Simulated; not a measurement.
# Bridging oxygens in 46B₂O₃–32SiO₂–11MgO–11CaO (mol %) glass

A 46B₂O₃–32SiO₂–11MgO–11CaO (mol %) glass at 2.46 g/cm³. 137 atoms were melted at 3000 K with Guillot and Sator's pair potential (2007) with the boron terms of Wang and co-workers (2018) and cooled to 300 K at 10 K/ps; the structure is a snapshot at 300 K.

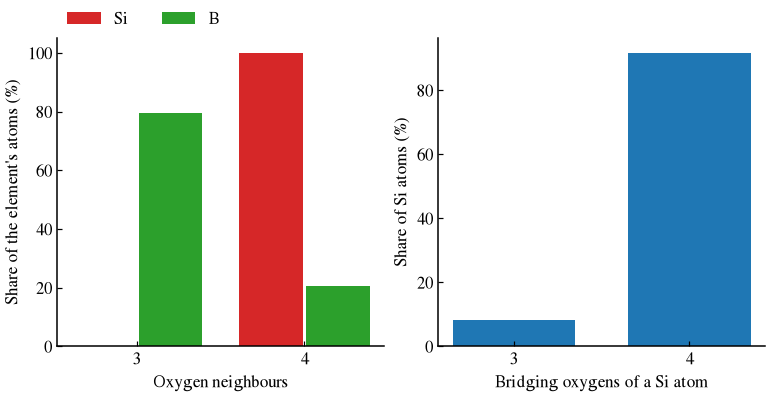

All 12 Si atoms have four oxygen neighbours. Of the 34 B atoms 27 have three oxygen neighbours and 7 have four. Bonds to Mg and Ca aren't counted here. An oxygen bridges where it is bound to two or more Si or B atoms: 74 of the 83 oxygens do, 9 hang on one such atom. On average a Si atom has 3.92 bridging oxygens. Neighbouring units (each a Si or B atom with its oxygens) share one corner each, never an edge.

Values given without a source come from calculations.

Cost of the run (SCF, PBE, Ca4Mg4Si12B34O83, 137 atoms, k-mesh 1×1×1, cutoff 420 eV): 18 s of wall time on 4 threads of Arm Neoverse V2, shared host.
